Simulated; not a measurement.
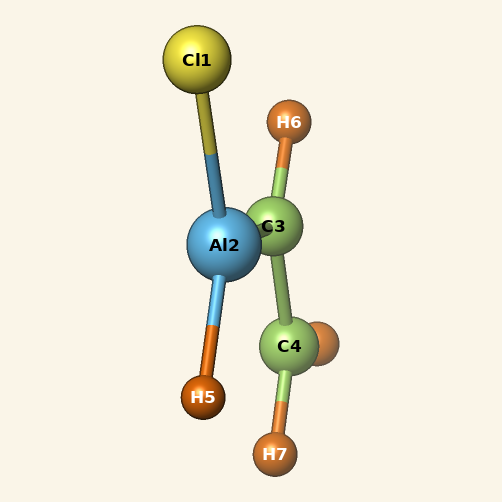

C3 lies behind Al2. The molecule seen a little off the Al2–C3 bond, Al2 in front. Distant atoms are faded towards the background colour. The geometry was computed by an optimisation with PBE-D4/def2-SVP. No frequency run is at hand to confirm it as a minimum.

What is the torsion angle Cl1–Al2–C3–C4? The sign is positive where the front bond must turn clockwise to cover the back bond.

180°, antiperiplanar (anti).

The calculation behind this (8 atoms in its input) took 23 s on 2 threads of Arm Neoverse V2. The host was shared, and the program was a development build.
